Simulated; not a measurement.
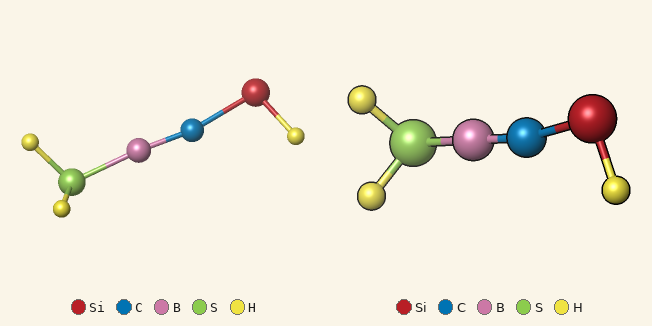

The picture comes from a calculation with the program.

The same structure drawn twice, from different directions.

Question: Give the formula.

Answer: CH3BSSi, 7 atoms: 1 carbon, 3 hydrogen, 1 boron, 1 sulfur and 1 silicon.

Question: Count the bonded pairs by element.

Answer: 2 S–H, 1 C–Si, 1 C–B, 1 Si–H, 1 B–S. Sticks follow a distance rule.

The run behind this (7 atoms in its input) needed 11 s on 2 threads of Intel Xeon 6975P-C. The host was shared, so the time is rough. The program was a development build.
